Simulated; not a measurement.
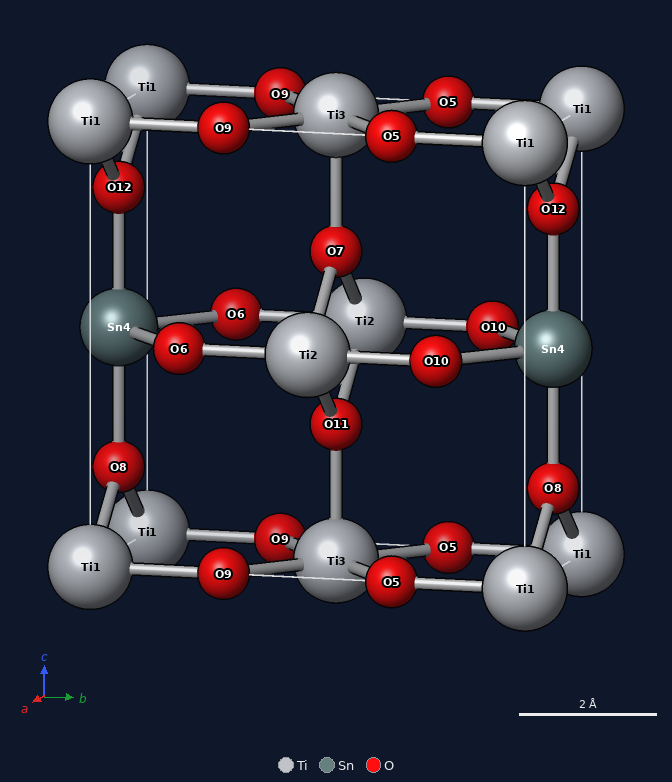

**Figure 1.** The input geometry (ball-and-stick view of the cell of the calculation, seen slightly off an axis; atoms are numbered from 1 in the order of the input). An atom can appear more than once, as a periodic image. Near neighbours in the periodic cell (some may lie outside the picture): Ti has 6 O at 1.96 to 2.04 Å; Sn has 6 O at 2.04 to 2.08 Å; O has 3 Ti at 1.99 to 2.04 Å; O has 2 Sn at 2.04 Å and 1 Ti at 1.96 Å; O has 1 Sn at 2.08 Å and 2 Ti at 1.96 Å.

Run report: Ti₃SnO₈, geometry relaxation (part 1 of 2)

Ti₃SnO₈ (Pmmm, 12 atoms in the cell), computed with DFT PBE, scalar-relativistic, plane waves, PAW, no spin polarisation.

The structure was made by a generator, so it may or may not be a known phase. Figures and captions count atoms from 1; the log counts them from 0 in places.

The input
```yaml
crystal:
  lattice:
    - [3.0290913396, 0.0, 0.0]
    - [0.0, 6.6412080108, 0.0]
    - [0.0, 0.0, 6.6463929834]
  atoms:
    - { symbol: Ti, position: [0.0, 0.0, 0.0] }
    - { symbol: Ti, position: [0.0, 0.5, 0.5] }
    - { symbol: Ti, position: [0.5, 0.5, 0.0] }
    - { symbol: Sn, position: [0.5, 0.0, 0.5] }
    - { symbol: O, position: [0.0, 0.6933189094, 0.0] }
    - { symbol: O, position: [0.0, 0.2049745826, 0.5] }
    - { symbol: O, position: [0.5, 0.5, 0.6940652837] }
    - { symbol: O, position: [0.5, 0.0, 0.1865065021] }
    - { symbol: O, position: [0.0, 0.3066810906, 0.0] }
    - { symbol: O, position: [0.0, 0.7950254174, 0.5] }
    - { symbol: O, position: [0.5, 0.5, 0.3059347163] }
    - { symbol: O, position: [0.5, 0.0, 0.8134934979] }
basis:
  ecutwfc: 420
kpoints:
  mp_grid: { grid: [10, 4, 4] }
hamiltonian:
  xc: pbe
scf:
  occupations: { method: fixed }
output:
  forces: true
  stress: true
  eigenvalues: true
relax:
  adjacent_minimum: "off"
  f_tol: 0.001
  max_steps: 60
  cell: { stress_tol: 0.01 }
```

Launched with:
```bash
dft run input.yaml --threads 4 --pin off --max-ram 8192MiB --backend cpu --events-out ev --progress --plain --runs-dir out
```

The program's output
```
Engine: dft, x86_64-unknown-linux-gnu
Pseudopotentials: kind: paw
Pseudopotential: Ti, paw, valence charge 12, recommended cutoff 420 eV (normal), Ti.paw
Pseudopotential: Sn, paw, valence charge 14, recommended cutoff 420 eV (normal), Sn.paw
Pseudopotential: O, paw, valence charge 6, recommended cutoff 420 eV (normal), O.paw
Functional definition: PBE
  parameter kappa = 0.804
  parameter beta = 0.06672455060314922
  exchange = pbe_x(kappa = kappa, mu = beta*pi^2/3)
  correlation = pbe_c(beta = beta)
Crystal: 12 atoms, lattice volume = 133.704 Å³
Basis set: ecut = 420 eV, 2579 PW (Γ), exchange–correlation on 48×90×90 points (8 copies of the dense FFT grid, shifted against one another)
Bands: 61, of which v1, the nominal top of the filled ones, is band 49 counted from 1 (48 counted from 0)
Symmetry: 8 space group operations
Space group: Pmmm (ITA 47), of the structure as read, at distance tolerance 5.1e-5 Å
k-points: 54 of 160
Non-local potential: Ti, projectors of the file, l = 0: 3, l = 1: 2, l = 2: 3, l = 3: 1
Non-local potential: Sn, projectors of the file, l = 0: 2, l = 1: 2, l = 2: 2, l = 3: 2
Non-local potential: O, projectors of the file, l = 0: 2, l = 1: 2, l = 2: 1
PAW form: soft (Blöchl's): semilocal exchange-correlation on the pseudo side does not see the compensation charge
PAW one-centre angular grid: Ti, 590 points (default); XC on 64 Gauss nodes
PAW one-centre angular grid: Sn, 590 points (default); XC on 64 Gauss nodes
PAW one-centre angular grid: O, 110 points (default); XC on 64 Gauss nodes
Initial density: superposition of atomic densities (neutral atoms: chi_scale 0, normalization atom), corrected by the library's trained network
Initial wavefunctions: pseudopotential atomic-orbital guess
Functional: x = pbe(κ = 0.804, μ = 0.2195149727645171), c = pbe(β = 0.06672455060314922)
SCF iter   1: F=—  HF=-18074.666463 eV  |F-HF|=—  |Δ(HF+E_count)|=         —  Δρ=3.11e-3  dr2=2.03e-2  ethr=1.77e-3  ⟨swp⟩=4.2  Hψ=11490  notcnv=0  defer=276
preconditioner: auto → Resta (q_TF=auto, 2.591 Å⁻¹)  ε∞=6.6  [insulator: Δε(μ)=1.754 eV  Ē_g=11.637 eV  n_scr=38 (ndim 8)  ℏωp=27.6 eV  f_vac=0.028  ε∞_Penn≈6.6]
SCF iter   2: F=—  HF=-18074.664982 eV  |F-HF|=—  |Δ(HF+E_count)|=   1.48e-3  Δρ=1.64e-3  dr2=4.56e-3  ethr=2.08e-5  ⟨swp⟩=2.2  Hψ=4915  notcnv=0  defer=534
SCF iter   3: F=—  HF=-18074.664834 eV  |F-HF|=—  |Δ(HF+E_count)|=   1.48e-4  Δρ=1.02e-3  dr2=2.11e-3  ethr=4.65e-6  ⟨swp⟩=2.0  Hψ=4519  notcnv=0  defer=540
SCF iter   4: F=—  HF=-18074.664557 eV  |F-HF|=—  |Δ(HF+E_count)|=   2.77e-4  Δρ=4.41e-4  dr2=4.21e-4  ethr=2.15e-6  ⟨swp⟩=2.0  Hψ=4520  notcnv=0  defer=537
SCF iter   5: F=—  HF=-18074.664472 eV  |F-HF|=—  |Δ(HF+E_count)|=   8.53e-5  Δρ=1.93e-4  dr2=4.48e-5  ethr=4.30e-7  ⟨swp⟩=2.0  Hψ=4395  notcnv=0  defer=423
SCF iter   6: F=—  HF=-18074.664393 eV  |F-HF|=—  |Δ(HF+E_count)|=   7.87e-5  Δρ=8.95e-5  dr2=1.13e-5  ethr=4.57e-8  ⟨swp⟩=2.0  Hψ=5394  notcnv=0  defer=179
SCF iter   7: F=—  HF=-18074.664395 eV  |F-HF|=—  |Δ(HF+E_count)|=   1.49e-6  Δρ=4.35e-5  dr2=2.50e-6  ethr=1.15e-8  ⟨swp⟩=2.0  Hψ=4312  notcnv=0  defer=179
SCF iter   8: F=—  HF=-18074.664395 eV  |F-HF|=—  |Δ(HF+E_count)|=   3.41e-7  Δρ=2.02e-5  dr2=4.83e-7  ethr=2.55e-9  ⟨swp⟩=2.0  Hψ=4694  notcnv=0  defer=179
SCF iter   9: F=-18074.664395 eV  HF=-18074.664395 eV  |F-HF|=3.86e-8  |Δ(HF+E_count)|=   9.40e-8  Δρ=5.85e-6  dr2=3.52e-8  ethr=1.02e-10  ⟨swp⟩=10.2  Hψ=15401  notcnv=0
SCF 1 converged in 9 iterations: F = -18074.664395 eV  dr2 = 3.52e-8
  greatest PAW one-centre occupation: 0.999 electrons in one spin orbital (limit 2), on the Ti atom at site 1 (counted from 0), in its partial waves of l = 0
relax step   1: F+E_penalty+E_count = -18074.66439508 eV  Δ(F+E_penalty+E_count) = +0.000e0 eV  max|allowed force component| = 4.541e-3 eV/Å  Δτ_max = 0.0000 Å  P = +0.025 GPa  Ω = 133.704 Å³  (9 SCF iters, dr2 threshold 1.00e-7 eV, accepted)
Crystal: 12 atoms, lattice volume = 133.715 Å³
Basis set: ecut = 420 eV, 2587 PW (Γ), exchange–correlation on 48×90×90 points (8 copies of the dense FFT grid, shifted against one another)
Initial density: handed on by an earlier stage of this run
Initial wavefunctions: those handed on with the density
iter 1 solved again at ethr=8.34e-10 eV; its pass at ethr=3.10e-3 eV (dr2=8.18e-7 eV) is discarded
SCF iter   1: F=—  HF=-18074.664428 eV  |F-HF|=—  |Δ(HF+E_count)|=         —  Δρ=3.18e-5  dr2=7.49e-7  ethr=8.34e-10  ⟨swp⟩=3.1  Hψ=13036  notcnv=0  defer=157
preconditioner: auto → Resta (q_TF=auto, 2.591 Å⁻¹)  ε∞=6.6  [insulator: Δε(μ)=1.773 eV  Ē_g=11.683 eV  n_scr=38 (ndim 8)  ℏωp=27.6 eV  f_vac=0.029  ε∞_Penn≈6.6]
SCF iter   2: F=—  HF=-18074.664347 eV  |F-HF|=—  |Δ(HF+E_count)|=   8.11e-5  Δρ=1.72e-5  dr2=3.35e-7  ethr=7.64e-10  ⟨swp⟩=3.0  Hψ=6379  notcnv=0  defer=157
SCF iter   3: F=—  HF=-18074.664347 eV  |F-HF|=—  |Δ(HF+E_count)|=   1.99e-8  Δρ=8.88e-6  dr2=6.12e-8  ethr=3.42e-10  ⟨swp⟩=2.0  Hψ=4118  notcnv=0  defer=157
SCF iter   4: F=—  HF=-18074.664347 eV  |F-HF|=—  |Δ(HF+E_count)|=   1.32e-8  Δρ=3.73e-6  dr2=1.60e-8  ethr=6.25e-11  ⟨swp⟩=2.0  Hψ=4602  notcnv=0  defer=157
SCF iter   5: F=-18074.664347 eV  HF=-18074.664347 eV  |F-HF|=9.50e-10  |Δ(HF+E_count)|=   4.55e-9  Δρ=1.53e-6  dr2=3.13e-9  ethr=8.52e-12  ⟨swp⟩=8.9  Hψ=15150  notcnv=0
SCF 2 converged in 5 iterations: F = -18074.664347 eV  dr2 = 3.13e-9
relax step   2: F+E_penalty+E_count = -18074.66434701 eV  Δ(F+E_penalty+E_count) = +4.807e-5 eV  max|allowed force component| = 2.013e-3 eV/Å  Δτ_max = 0.0002 Å  P = +0.004 GPa  Ω = 133.715 Å³  energy of the carried Pulay correction = -5.144e-5 eV  (5 SCF iters, dr2 threshold 8.35e-9 eV, accepted)
Crystal: 12 atoms, lattice volume = 133.717 Å³
iter 1 solved again at ethr=2.79e-10 eV; its pass at ethr=3.10e-3 eV (dr2=2.73e-7 eV) is discarded
SCF iter   1: F=—  HF=-18074.664419 eV  |F-HF|=—  |Δ(HF+E_count)|=         —  Δρ=2.04e-5  dr2=2.61e-7  ethr=2.79e-10  ⟨swp⟩=2.8  Hψ=12057  notcnv=0
SCF iter   2: F=—  HF=-18074.664339 eV  |F-HF|=—  |Δ(HF+E_count)|=   8.07e-5  Δρ=1.38e-5  dr2=2.10e-7  ethr=2.67e-10  ⟨swp⟩=3.0  Hψ=7675  notcnv=0
SCF iter   3: F=—  HF=-18074.664339 eV  |F-HF|=—  |Δ(HF+E_count)|=   2.10e-8  Δρ=6.80e-6  dr2=3.49e-8  ethr=2.14e-10  ⟨swp⟩=2.0  Hψ=3888  notcnv=0
SCF iter   4: F=—  HF=-18074.664339 eV  |F-HF|=—  |Δ(HF+E_count)|=   3.63e-9  Δρ=3.43e-6  dr2=1.12e-8  ethr=3.56e-11  ⟨swp⟩=2.0  Hψ=4270  notcnv=0
SCF iter   5: F=—  HF=-18074.664339 eV  |F-HF|=—  |Δ(HF+E_count)|=  6.18e-10  Δρ=1.59e-6  dr2=3.25e-9  ethr=1.14e-11  ⟨swp⟩=2.0  Hψ=4554  notcnv=0
SCF iter   6: F=-18074.664339 eV  HF=-18074.664339 eV  |F-HF|=2.18e-11  |Δ(HF+E_count)|=  4.29e-10  Δρ=5.27e-7  dr2=2.27e-10  ethr=1.00e-12  ⟨swp⟩=6.7  Hψ=16913  notcnv=0
SCF 3 converged in 6 iterations: F = -18074.664339 eV  dr2 = 2.27e-10
relax step   3: F+E_penalty+E_count = -18074.66433869 eV  Δ(F+E_penalty+E_count) = +8.322e-6 eV  max|allowed force component| = 8.934e-4 eV/Å  Δτ_max = 0.0001 Å  P = -0.000 GPa  Ω = 133.717 Å³  energy of the carried Pulay correction = -6.028e-5 eV  (6 SCF iters, dr2 threshold 2.53e-10 eV, accepted)
Initial wavefunctions: pseudopotential atomic-orbital guess (no wavefunctions were taken with the density)
iter 1 solved again at ethr=3.84e-8 eV; its pass at ethr=3.10e-3 eV (dr2=3.76e-5 eV) is discarded
SCF iter   1: F=—  HF=-18074.664468 eV  |F-HF|=—  |Δ(HF+E_count)|=         —  Δρ=2.96e-5  dr2=2.19e-7  ethr=3.84e-8  ⟨swp⟩=3.9  Hψ=19676  notcnv=0  defer=530
preconditioner: auto → Resta (q_TF=auto, 2.591 Å⁻¹)  ε∞=6.6  [insulator: Δε(μ)=1.773 eV  Ē_g=11.686 eV  n_scr=38 (ndim 8)  ℏωp=27.6 eV  f_vac=0.029  ε∞_Penn≈6.6]
SCF iter   2: F=—  HF=-18074.664395 eV  |F-HF|=—  |Δ(HF+E_count)|=   7.38e-5  Δρ=1.69e-5  dr2=1.66e-7  ethr=2.23e-10  ⟨swp⟩=3.1  Hψ=7681  notcnv=0  defer=257
SCF iter   3: F=—  HF=-18074.664395 eV  |F-HF|=—  |Δ(HF+E_count)|=   6.11e-7  Δρ=1.14e-5  dr2=2.29e-8  ethr=1.70e-10  ⟨swp⟩=2.0  Hψ=3941  notcnv=0  defer=257
SCF iter   4: F=—  HF=-18074.664396 eV  |F-HF|=—  |Δ(HF+E_count)|=   1.04e-6  Δρ=7.04e-6  dr2=8.87e-9  ethr=2.33e-11  ⟨swp⟩=1.6  Hψ=3235  notcnv=0  defer=257
SCF iter   5: F=—  HF=-18074.664397 eV  |F-HF|=—  |Δ(HF+E_count)|=   6.05e-7  Δρ=1.61e-6  dr2=1.97e-9  ethr=9.05e-12  ⟨swp⟩=2.0  Hψ=4334  notcnv=0  defer=258
SCF iter   6: F=—  HF=-18074.664397 eV  |F-HF|=—  |Δ(HF+E_count)|=   1.08e-8  Δρ=4.42e-7  dr2=1.37e-10  ethr=2.01e-12  ⟨swp⟩=2.0  Hψ=4478  notcnv=0  defer=258
SCF iter   7: F=—  HF=-18074.664397 eV  |F-HF|=—  |Δ(HF+E_count)|=  1.38e-10  Δρ=2.77e-7  dr2=6.59e-11  ethr=1.00e-12  ⟨swp⟩=1.0  Hψ=3115  notcnv=0  defer=258
SCF iter   8: F=—  HF=-18074.664397 eV  |F-HF|=—  |Δ(HF+E_count)|=  1.09e-11  Δρ=1.67e-7  dr2=2.47e-11  ethr=1.00e-12  ⟨swp⟩=1.0  Hψ=3115  notcnv=0  defer=258
SCF iter   9: F=-18074.664397 eV  HF=-18074.664397 eV  |F-HF|=3.64e-12  |Δ(HF+E_count)|=  3.64e-12  Δρ=2.90e-8  dr2=8.09e-13  ethr=1.00e-12  ⟨swp⟩=12.1  Hψ=18155  notcnv=0
SCF 4 converged in 9 iterations: F = -18074.664397 eV  dr2 = 8.09e-13
relax step   4: F+E_penalty+E_count = -18074.66439684 eV  Δ(F+E_penalty+E_count) = -5.815e-5 eV  max|allowed force component| = 8.822e-4 eV/Å  Δτ_max = 0.0000 Å  P = +0.001 GPa  Ω = 133.717 Å³  stress off target by 1.61e-2 GPa  SCF on the basis re-selected at this cell (its energy is not comparable with the rows above)  (9 SCF iters)
basis re-selected at this cell: Δ(F+E_penalty+E_count) = -5.815e-5 eV, ΔP = +0.001 GPa vs the last step (what re-selecting the basis moved, of the pressure what is left beyond the Pulay correction that the steps carried, after the strain that the cell walked since its last selection, with what the two solves' SCF thresholds leave and, on support functions, any second-order correction that the steps lacked; it is no measure of the basis error at this ecutwfc). This SCF's stress stands 1.61e-2 GPa from its target on what of the cell is left free (relax.cell.stress_tol is 1.00e-2 GPa) and its largest allowed force component is 8.82e-4 eV/Å (relax.f_tol is 1.00e-3 eV/Å): not within both, so this SCF does not close the relaxation
Crystal: 12 atoms, lattice volume = 133.718 Å³
iter 1 solved again at ethr=3.55e-10 eV; its pass at ethr=3.10e-3 eV (dr2=3.48e-7 eV) is discarded
SCF iter   1: F=—  HF=-18074.664474 eV  |F-HF|=—  |Δ(HF+E_count)|=         —  Δρ=2.12e-5  dr2=2.99e-7  ethr=3.55e-10  ⟨swp⟩=2.4  Hψ=11870  notcnv=0
SCF iter   2: F=—  HF=-18074.664394 eV  |F-HF|=—  |Δ(HF+E_count)|=   8.03e-5  Δρ=1.39e-5  dr2=2.02e-7  ethr=3.05e-10  ⟨swp⟩=3.0  Hψ=7593  notcnv=0
SCF iter   3: F=—  HF=-18074.664394 eV  |F-HF|=—  |Δ(HF+E_count)|=   2.10e-8  Δρ=6.72e-6  dr2=3.11e-8  ethr=2.06e-10  ⟨swp⟩=2.1  Hψ=4108  notcnv=0
SCF iter   4: F=—  HF=-18074.664394 eV  |F-HF|=—  |Δ(HF+E_count)|=   4.67e-9  Δρ=3.84e-6  dr2=1.02e-8  ethr=3.18e-11  ⟨swp⟩=2.1  Hψ=4034  notcnv=0
SCF iter   5: F=—  HF=-18074.664394 eV  |F-HF|=—  |Δ(HF+E_count)|=   3.29e-9  Δρ=1.64e-6  dr2=3.88e-9  ethr=1.04e-11  ⟨swp⟩=2.0  Hψ=5280  notcnv=0
SCF iter   6: F=-18074.664394 eV  HF=-18074.664394 eV  |F-HF|=6.55e-11  |Δ(HF+E_count)|=  5.78e-10  Δρ=5.41e-7  dr2=2.31e-10  ethr=1.00e-12  ⟨swp⟩=6.4  Hψ=15897  notcnv=0
SCF 5 converged in 6 iterations: F = -18074.664394 eV  dr2 = 2.31e-10
relax step   5: F+E_penalty+E_count = -18074.66439358 eV  Δ(F+E_penalty+E_count) = +3.259e-6 eV  max|allowed force component| = 2.478e-4 eV/Å  Δτ_max = 0.0000 Å  P = +0.001 GPa  Ω = 133.718 Å³  energy of the carried Pulay correction = -3.896e-6 eV  (6 SCF iters, dr2 threshold 6.51e-10 eV, accepted)
iter 1 solved again at ethr=3.83e-8 eV; its pass at ethr=3.10e-3 eV (dr2=3.76e-5 eV) is discarded
SCF iter   1: F=—  HF=-18074.664467 eV  |F-HF|=—  |Δ(HF+E_count)|=         —  Δρ=1.88e-5  dr2=2.09e-7  ethr=3.83e-8  ⟨swp⟩=3.9  Hψ=19676  notcnv=0  defer=530
SCF iter   2: F=—  HF=-18074.664385 eV  |F-HF|=—  |Δ(HF+E_count)|=   8.21e-5  Δρ=1.24e-5  dr2=1.66e-7  ethr=2.13e-10  ⟨swp⟩=3.1  Hψ=7699  notcnv=0  defer=258
SCF iter   3: F=—  HF=-18074.664385 eV  |F-HF|=—  |Δ(HF+E_count)|=   1.64e-8  Δρ=5.79e-6  dr2=2.23e-8  ethr=1.70e-10  ⟨swp⟩=2.0  Hψ=3899  notcnv=0  defer=258
SCF iter   4: F=—  HF=-18074.664385 eV  |F-HF|=—  |Δ(HF+E_count)|=   1.83e-9  Δρ=4.20e-6  dr2=1.08e-8  ethr=2.27e-11  ⟨swp⟩=1.3  Hψ=3159  notcnv=0  defer=258
SCF iter   5: F=—  HF=-18074.664385 eV  |F-HF|=—  |Δ(HF+E_count)|=   1.38e-9  Δρ=3.10e-6  dr2=5.57e-9  ethr=1.10e-11  ⟨swp⟩=1.0  Hψ=3116  notcnv=0  defer=258
SCF iter   6: F=—  HF=-18074.664385 eV  |F-HF|=—  |Δ(HF+E_count)|=   1.15e-9  Δρ=2.18e-6  dr2=2.89e-9  ethr=5.68e-12  ⟨swp⟩=1.0  Hψ=3115  notcnv=0  defer=258
SCF iter   7: F=—  HF=-18074.664385 eV  |F-HF|=—  |Δ(HF+E_count)|=  3.42e-10  Δρ=1.74e-6  dr2=1.84e-9  ethr=2.95e-12  ⟨swp⟩=1.0  Hψ=3115  notcnv=0  defer=258
SCF iter   8: F=—  HF=-18074.664385 eV  |F-HF|=—  |Δ(HF+E_count)|=  2.18e-10  Δρ=1.39e-6  dr2=1.17e-9  ethr=1.88e-12  ⟨swp⟩=1.0  Hψ=3115  notcnv=0  defer=259
SCF iter   9: F=—  HF=-18074.664385 eV  |F-HF|=—  |Δ(HF+E_count)|=  2.33e-10  Δρ=8.86e-7  dr2=4.76e-10  ethr=1.19e-12  ⟨swp⟩=1.0  Hψ=3115  notcnv=0  defer=259
SCF iter  10: F=-18074.664385 eV  HF=-18074.664385 eV  |F-HF|=0.00e0  |Δ(HF+E_count)|=  1.60e-10  Δρ=1.73e-8  dr2=4.27e-13  ethr=1.00e-12  ⟨swp⟩=12.3  Hψ=20104  notcnv=0
SCF 6 converged in 10 iterations: F = -18074.664385 eV  dr2 = 4.27e-13
relax step   6: F+E_penalty+E_count = -18074.66438501 eV  Δ(F+E_penalty+E_count) = +8.571e-6 eV  max|allowed force component| = 2.512e-4 eV/Å  Δτ_max = 0.0000 Å  P = +0.001 GPa  Ω = 133.718 Å³  stress off target by 2.06e-3 GPa  SCF on the basis re-selected at this cell (its energy is not comparable with the rows above)  (10 SCF iters)
```

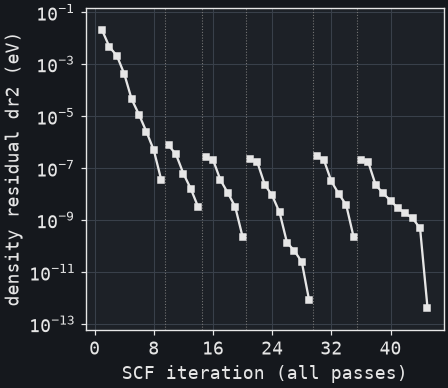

**Figure 2.** Convergence of the self-consistent field: density residual dr2 against the SCF iteration. The dotted lines part the SCF passes of the relaxation: geometry steps, rejected trials and re-solves on a re-selected basis. The 6 passes take 5 to 10 iterations each, 45 in all.

The PBE cell relaxation behind this (12 atoms in its input) needed 15 s of wall time on 4 threads of AMD EPYC 9R45 (Zen 5), with a peak memory of 0.82 GiB. The host was shared, so the time is rough. The program was a development build.
